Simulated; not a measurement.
**135-atom supercell of perovskite BaZrO3**

Wanted: energy, pressure and frontier levels of the defect-free cell (PBEsol, HSE06 and r²SCAN).

Program: an electronic-structure code, PAW, plane waves. These are calculated values, not measurements.

**1. The starting cell**

135 atoms (27 Ba, 27 Zr, 81 O); a = 12.543 Å, b = 12.543 Å, c = 12.543 Å, α = 90.00°, β = 90.00°, γ = 90.00°.

Plan of the steps: (2) PBEsol cell relaxation at the single k point (½, ½, ½), on 1 × data-centre GPU with 8 threads; (3) HSE06 single point at the Γ point alone, on 1 × data-centre GPU with 8 threads; (4) r²SCAN single point at the Γ point alone, on 1 × data-centre GPU with 8 threads.

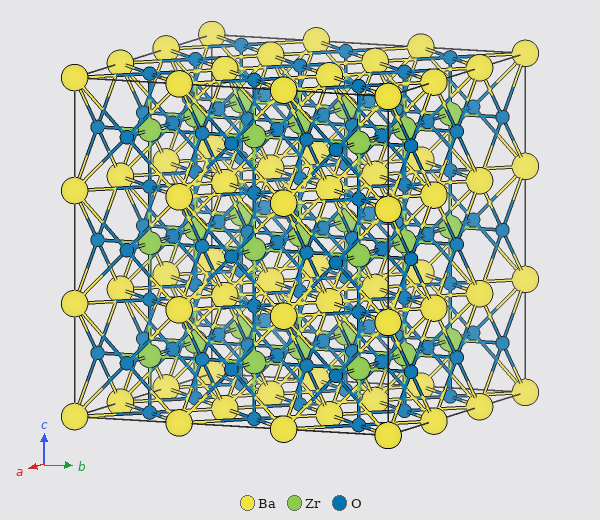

The starting cell, seen slightly off an axis (barium yellow, zirconium green, oxygen blue). Atoms on faces are repeated.

**2. PBEsol relaxation of the cell and the positions**

Contents of in.yaml:

```yaml
crystal:
  lattice:
    - [12.542941, 0.000000, 0.000000]
    - [0.000000, 12.542941, 0.000000]
    - [0.000000, 0.000000, 12.542941]
  atoms:
    - { symbol: Ba, position: [0.000000, 0.000000, 0.000000] }
    - { symbol: Ba, position: [0.000000, 0.000000, 0.333333] }
    - { symbol: Ba, position: [0.000000, 0.000000, 0.666667] }
    - { symbol: Ba, position: [0.000000, 0.333333, 0.000000] }
    - { symbol: Ba, position: [0.000000, 0.333333, 0.333333] }
    - { symbol: Ba, position: [0.000000, 0.333333, 0.666667] }
    - { symbol: Ba, position: [0.000000, 0.666667, 0.000000] }
    - { symbol: Ba, position: [0.000000, 0.666667, 0.333333] }
    - { symbol: Ba, position: [0.000000, 0.666667, 0.666667] }
    - { symbol: Ba, position: [0.333333, 0.000000, 0.000000] }
    - { symbol: Ba, position: [0.333333, 0.000000, 0.333333] }
    - { symbol: Ba, position: [0.333333, 0.000000, 0.666667] }
    - { symbol: Ba, position: [0.333333, 0.333333, 0.000000] }
    - { symbol: Ba, position: [0.333333, 0.333333, 0.333333] }
    - { symbol: Ba, position: [0.333333, 0.333333, 0.666667] }
    - { symbol: Ba, position: [0.333333, 0.666667, 0.000000] }
    - { symbol: Ba, position: [0.333333, 0.666667, 0.333333] }
    - { symbol: Ba, position: [0.333333, 0.666667, 0.666667] }
    - { symbol: Ba, position: [0.666667, 0.000000, 0.000000] }
    - { symbol: Ba, position: [0.666667, 0.000000, 0.333333] }
    - { symbol: Ba, position: [0.666667, 0.000000, 0.666667] }
    - { symbol: Ba, position: [0.666667, 0.333333, 0.000000] }
    - { symbol: Ba, position: [0.666667, 0.333333, 0.333333] }
    - { symbol: Ba, position: [0.666667, 0.333333, 0.666667] }
    - { symbol: Ba, position: [0.666667, 0.666667, 0.000000] }
    - { symbol: Ba, position: [0.666667, 0.666667, 0.333333] }
    - { symbol: Ba, position: [0.666667, 0.666667, 0.666667] }
    - { symbol: Zr, position: [0.166667, 0.166667, 0.166667] }
    - { symbol: Zr, position: [0.166667, 0.166667, 0.500000] }
    - { symbol: Zr, position: [0.166667, 0.166667, 0.833333] }
    - { symbol: Zr, position: [0.166667, 0.500000, 0.166667] }
    - { symbol: Zr, position: [0.166667, 0.500000, 0.500000] }
    - { symbol: Zr, position: [0.166667, 0.500000, 0.833333] }
    - { symbol: Zr, position: [0.166667, 0.833333, 0.166667] }
    - { symbol: Zr, position: [0.166667, 0.833333, 0.500000] }
    - { symbol: Zr, position: [0.166667, 0.833333, 0.833333] }
    - { symbol: Zr, position: [0.500000, 0.166667, 0.166667] }
    - { symbol: Zr, position: [0.500000, 0.166667, 0.500000] }
    - { symbol: Zr, position: [0.500000, 0.166667, 0.833333] }
    - { symbol: Zr, position: [0.500000, 0.500000, 0.166667] }
    - { symbol: Zr, position: [0.500000, 0.500000, 0.500000] }
    - { symbol: Zr, position: [0.500000, 0.500000, 0.833333] }
    - { symbol: Zr, position: [0.500000, 0.833333, 0.166667] }
    - { symbol: Zr, position: [0.500000, 0.833333, 0.500000] }
    - { symbol: Zr, position: [0.500000, 0.833333, 0.833333] }
    - { symbol: Zr, position: [0.833333, 0.166667, 0.166667] }
    - { symbol: Zr, position: [0.833333, 0.166667, 0.500000] }
    - { symbol: Zr, position: [0.833333, 0.166667, 0.833333] }
    - { symbol: Zr, position: [0.833333, 0.500000, 0.166667] }
    - { symbol: Zr, position: [0.833333, 0.500000, 0.500000] }
    - { symbol: Zr, position: [0.833333, 0.500000, 0.833333] }
    - { symbol: Zr, position: [0.833333, 0.833333, 0.166667] }
    - { symbol: Zr, position: [0.833333, 0.833333, 0.500000] }
    - { symbol: Zr, position: [0.833333, 0.833333, 0.833333] }
    - { symbol: O, position: [0.166667, 0.166667, 0.000000] }
    - { symbol: O, position: [0.166667, 0.166667, 0.333333] }
    - { symbol: O, position: [0.166667, 0.166667, 0.666667] }
    - { symbol: O, position: [0.166667, 0.500000, 0.000000] }
    - { symbol: O, position: [0.166667, 0.500000, 0.333333] }
    - { symbol: O, position: [0.166667, 0.500000, 0.666667] }
    - { symbol: O, position: [0.166667, 0.833333, 0.000000] }
    - { symbol: O, position: [0.166667, 0.833333, 0.333333] }
    - { symbol: O, position: [0.166667, 0.833333, 0.666667] }
    - { symbol: O, position: [0.500000, 0.166667, 0.000000] }
    - { symbol: O, position: [0.500000, 0.166667, 0.333333] }
    - { symbol: O, position: [0.500000, 0.166667, 0.666667] }
    - { symbol: O, position: [0.500000, 0.500000, 0.000000] }
    - { symbol: O, position: [0.500000, 0.500000, 0.333333] }
    - { symbol: O, position: [0.500000, 0.500000, 0.666667] }
    - { symbol: O, position: [0.500000, 0.833333, 0.000000] }
    - { symbol: O, position: [0.500000, 0.833333, 0.333333] }
    - { symbol: O, position: [0.500000, 0.833333, 0.666667] }
    - { symbol: O, position: [0.833333, 0.166667, 0.000000] }
    - { symbol: O, position: [0.833333, 0.166667, 0.333333] }
    - { symbol: O, position: [0.833333, 0.166667, 0.666667] }
    - { symbol: O, position: [0.833333, 0.500000, 0.000000] }
    - { symbol: O, position: [0.833333, 0.500000, 0.333333] }
    - { symbol: O, position: [0.833333, 0.500000, 0.666667] }
    - { symbol: O, position: [0.833333, 0.833333, 0.000000] }
    - { symbol: O, position: [0.833333, 0.833333, 0.333333] }
    - { symbol: O, position: [0.833333, 0.833333, 0.666667] }
    - { symbol: O, position: [0.000000, 0.166667, 0.166667] }
    - { symbol: O, position: [0.000000, 0.166667, 0.500000] }
    - { symbol: O, position: [0.000000, 0.166667, 0.833333] }
    - { symbol: O, position: [0.000000, 0.500000, 0.166667] }
    - { symbol: O, position: [0.000000, 0.500000, 0.500000] }
    - { symbol: O, position: [0.000000, 0.500000, 0.833333] }
    - { symbol: O, position: [0.000000, 0.833333, 0.166667] }
    - { symbol: O, position: [0.000000, 0.833333, 0.500000] }
    - { symbol: O, position: [0.000000, 0.833333, 0.833333] }
    - { symbol: O, position: [0.333333, 0.166667, 0.166667] }
    - { symbol: O, position: [0.333333, 0.166667, 0.500000] }
    - { symbol: O, position: [0.333333, 0.166667, 0.833333] }
    - { symbol: O, position: [0.333333, 0.500000, 0.166667] }
    - { symbol: O, position: [0.333333, 0.500000, 0.500000] }
    - { symbol: O, position: [0.333333, 0.500000, 0.833333] }
    - { symbol: O, position: [0.333333, 0.833333, 0.166667] }
    - { symbol: O, position: [0.333333, 0.833333, 0.500000] }
    - { symbol: O, position: [0.333333, 0.833333, 0.833333] }
    - { symbol: O, position: [0.666667, 0.166667, 0.166667] }
    - { symbol: O, position: [0.666667, 0.166667, 0.500000] }
    - { symbol: O, position: [0.666667, 0.166667, 0.833333] }
    - { symbol: O, position: [0.666667, 0.500000, 0.166667] }
    - { symbol: O, position: [0.666667, 0.500000, 0.500000] }
    - { symbol: O, position: [0.666667, 0.500000, 0.833333] }
    - { symbol: O, position: [0.666667, 0.833333, 0.166667] }
    - { symbol: O, position: [0.666667, 0.833333, 0.500000] }
    - { symbol: O, position: [0.666667, 0.833333, 0.833333] }
    - { symbol: O, position: [0.166667, 0.000000, 0.166667] }
    - { symbol: O, position: [0.166667, 0.000000, 0.500000] }
    - { symbol: O, position: [0.166667, 0.000000, 0.833333] }
    - { symbol: O, position: [0.166667, 0.333333, 0.166667] }
    - { symbol: O, position: [0.166667, 0.333333, 0.500000] }
    - { symbol: O, position: [0.166667, 0.333333, 0.833333] }
    - { symbol: O, position: [0.166667, 0.666667, 0.166667] }
    - { symbol: O, position: [0.166667, 0.666667, 0.500000] }
    - { symbol: O, position: [0.166667, 0.666667, 0.833333] }
    - { symbol: O, position: [0.500000, 0.000000, 0.166667] }
    - { symbol: O, position: [0.500000, 0.000000, 0.500000] }
    - { symbol: O, position: [0.500000, 0.000000, 0.833333] }
    - { symbol: O, position: [0.500000, 0.333333, 0.166667] }
    - { symbol: O, position: [0.500000, 0.333333, 0.500000] }
    - { symbol: O, position: [0.500000, 0.333333, 0.833333] }
    - { symbol: O, position: [0.500000, 0.666667, 0.166667] }
    - { symbol: O, position: [0.500000, 0.666667, 0.500000] }
    - { symbol: O, position: [0.500000, 0.666667, 0.833333] }
    - { symbol: O, position: [0.833333, 0.000000, 0.166667] }
    - { symbol: O, position: [0.833333, 0.000000, 0.500000] }
    - { symbol: O, position: [0.833333, 0.000000, 0.833333] }
    - { symbol: O, position: [0.833333, 0.333333, 0.166667] }
    - { symbol: O, position: [0.833333, 0.333333, 0.500000] }
    - { symbol: O, position: [0.833333, 0.333333, 0.833333] }
    - { symbol: O, position: [0.833333, 0.666667, 0.166667] }
    - { symbol: O, position: [0.833333, 0.666667, 0.500000] }
    - { symbol: O, position: [0.833333, 0.666667, 0.833333] }
kpoints:
  mp_grid: { grid: [1, 1, 1], shift: [0.5, 0.5, 0.5] }
hamiltonian:
  xc: pbesol
scf:
  occupations: { method: fermi_dirac, width: 0.01 }
relax:
  f_tol: 0.03
  max_steps: 80
  escape_saddle: false
  adjacent_minimum: "off"
  cell: { fix: [shape] }
output:
  forces: true
  eigenvalues: true
  populations: true
```

From the report of the run (the log itself wasn't saved):

| item | value |
| --- | --- |
| plane waves | 38497 |
| k points | 1 |
| bands | 675 |
| electrons | 1080 |
| SCF iterations of the last step | 6 |
| free energy (eV) | -315442.4542 |
| E at zero smearing (eV) | -315442.4542 |
| Fermi energy (eV) | 11.877 |
| largest force (eV/Å) | 0.000 on atom 1 |
| pressure (GPa) | -0.01 |

Run time: 8.6 s. Hardware: 1 × data-centre GPU with 8 threads, shared host; peak host memory 2.5 GiB.

Step by step (solves on a freshly chosen basis count as rows, and their energies jump a little):

| accepted step | energy change (eV) | largest force component (eV/Å) | SCF cycles | pressure (GPa) |
| --- | --- | --- | --- | --- |
| 1 | 0.000 | 0.000 | 7 | -0.18 |
| 2 | -0.011 | 0.000 | 5 | 0.12 |
| 3 | -0.008 | 0.000 | 5 | 0.00 |
| 4 | -0.008 | 0.000 | 6 | -0.01 |

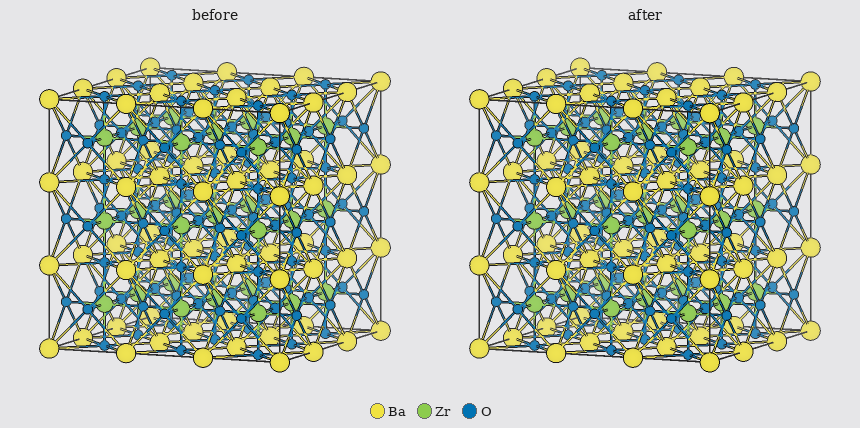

The cell before and after the relaxation.

|  | before | after | change |
| --- | --- | --- | --- |
| a (Å) | 12.543 | 12.539 | -0.04 % |
| b (Å) | 12.543 | 12.539 | -0.04 % |
| c (Å) | 12.543 | 12.539 | -0.04 % |
| volume (Å³/atom) | 14.617 | 14.602 | -0.11 % |

Bonds in the relaxed cell, counted within a distance cut:

| pair | count | mean (Å) | spread (Å) | least | most |
| --- | --- | --- | --- | --- | --- |
| Ba–O | 324 | 2.955 | 0.000 | 2.955 | 2.955 |
| O–Zr | 162 | 2.090 | 0.000 | 2.090 | 2.090 |

Top filled level 9.777 eV, lowest empty level 13.994 eV: 4.22 eV apart at the single k point (½, ½, ½).

**3. HSE06 on the final geometry**

in.yaml, as its differences from that of step 2:

```diff
@@ -2,5 +2,5 @@
   lattice:
-    - [12.542941, 0.000000, 0.000000]
-    - [0.000000, 12.542941, 0.000000]
-    - [0.000000, 0.000000, 12.542941]
+    - [12.538539, 0.000000, 0.000000]
+    - [0.000000, 12.538539, 0.000000]
+    - [0.000000, 0.000000, 12.538539]
   atoms:
@@ -142,13 +142,7 @@
 kpoints:
-  mp_grid: { grid: [1, 1, 1], shift: [0.5, 0.5, 0.5] }
+  mp_grid: { grid: [1, 1, 1] }
 hamiltonian:
-  xc: pbesol
+  xc: hse06
 scf:
   occupations: { method: fermi_dirac, width: 0.01 }
-relax:
-  f_tol: 0.03
-  max_steps: 80
-  escape_saddle: false
-  adjacent_minimum: "off"
-  cell: { fix: [shape] }
 output:
@@ -157 +151,2 @@
   populations: true
+  eigenstates: { kpoints: [[0, 0, 0]], e_range: [-6.0, 6.0], localisation: true }
```

From the report of the run (the log itself wasn't saved):

| item | value |
| --- | --- |
| plane waves | 38497 |
| k points | 1 |
| bands | 675 |
| electrons | 1080 |
| SCF iterations | 14 |
| outer exchange loops | 2 |
| free energy (eV) | -319988.3815 |
| E at zero smearing (eV) | -319988.3815 |
| Fermi energy (eV) | 11.147 |
| largest force (eV/Å) | 0.000 on atom 1 |

Wall time 2.4 min (1 × data-centre GPU with 8 threads, shared host); peak host memory 8.8 GiB.

Spacing of the frontier levels at the Γ point alone: 4.98 eV (8.656 to 13.637 eV).

Frontier states and how far they spread:

| level (eV) | spin | filling | atoms sharing it | main element | its share | largest atom |
| --- | --- | --- | --- | --- | --- | --- |
| -0.03 | both | 2.00 | 52.3 | O | 0.98 | – |
| -0.03 | both | 2.00 | 62.7 | O | 0.98 | – |
| 0.00 | both | 2.00 | 74.4 | O | 0.94 | – |
| 0.00 | both | 2.00 | 75.3 | O | 0.94 | – |
| 0.00 | both | 2.00 | 75.4 | O | 0.94 | – |
| 4.98 | both | 0.00 | 71.3 | Zr | 0.57 | – |
| 4.98 | both | 0.00 | 71.9 | Zr | 0.57 | – |
| 4.98 | both | 0.00 | 71.9 | Zr | 0.57 | – |

The forces are under 0.005 eV/Å at this level too; no stress was asked, so this says nothing of the cell.

**4. r²SCAN single point**

in.yaml, as its differences from that of step 3:

```diff
@@ -144,3 +144,3 @@
 hamiltonian:
-  xc: hse06
+  xc: r2scan
 scf:
```

The log of this run was not kept. Its report gave:

| item | value |
| --- | --- |
| plane waves | 50061 |
| k points | 1 |
| bands | 675 |
| electrons | 1080 |
| SCF iterations | 8 |
| free energy (eV) | -320634.3359 |
| E at zero smearing (eV) | -320634.3359 |
| Fermi energy (eV) | 11.417 |
| largest force (eV/Å) | 0.000 on atom 1 |

Wall time 9.2 s (1 × data-centre GPU with 8 threads, shared host); peak host memory 5.1 GiB.

At the Γ point alone the filled levels end at 9.439 eV and the empty ones begin at 13.395 eV, a spacing of 3.96 eV.

Frontier states and how far they spread:

| level (eV) | spin | filling | atoms sharing it | main element | its share | largest atom |
| --- | --- | --- | --- | --- | --- | --- |
| -0.08 | both | 2.00 | 52.7 | O | 0.98 | – |
| -0.08 | both | 2.00 | 54.3 | O | 0.98 | – |
| 0.00 | both | 2.00 | 69.5 | O | 0.95 | – |
| 0.00 | both | 2.00 | 72.5 | O | 0.95 | – |
| 0.00 | both | 2.00 | 72.6 | O | 0.95 | – |
| 3.96 | both | 0.00 | 67.7 | Zr | 0.59 | – |
| 3.96 | both | 0.00 | 67.7 | Zr | 0.59 | – |
| 3.96 | both | 0.00 | 67.7 | Zr | 0.59 | – |

The forces are under 0.005 eV/Å at this level too; no stress was asked, so this says nothing of the cell.

**5. Outcome**

| level | time | k points | top filled to lowest empty (eV) | energy (eV/atom) | pressure (GPa) |
| --- | --- | --- | --- | --- | --- |
| PBEsol, relaxation | 8.6 s (GPU) | (½, ½, ½) | 4.22 | -2336.6108 | -0.01 |
| HSE06 | 2.4 min (GPU) | Γ | 4.98 | -2370.2843 | - |
| r²SCAN | 9.2 s (GPU) | Γ | 3.96 | -2375.0692 | - |

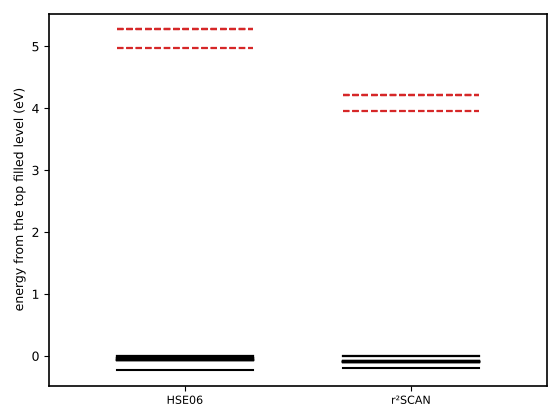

Levels near the gap by HSE06, r²SCAN: filled black, empty red and dashed.

| quantity | value |
| --- | --- |
| relaxation | 4 recorded steps, 0.01 eV gained |
| largest shift | 0.00 Å |
| relaxed cell | a = 12.539 Å, b = 12.539 Å, c = 12.539 Å, α = 90.00°, β = 90.00°, γ = 90.00° |

**In words.** Relaxation gains 0.01 eV and leaves the fractional positions as they were, while the volume changes by -0.1 %. At the same k points, r²SCAN gives a spacing 1.03 eV smaller than the 4.98 eV of HSE06. Rows on different k points differ by sampling as well as by level. The price of HSE06 is about 16 times the time of r²SCAN here. With one k point the spacing samples only the states that fold onto it, so it can exceed the gap over the zone.
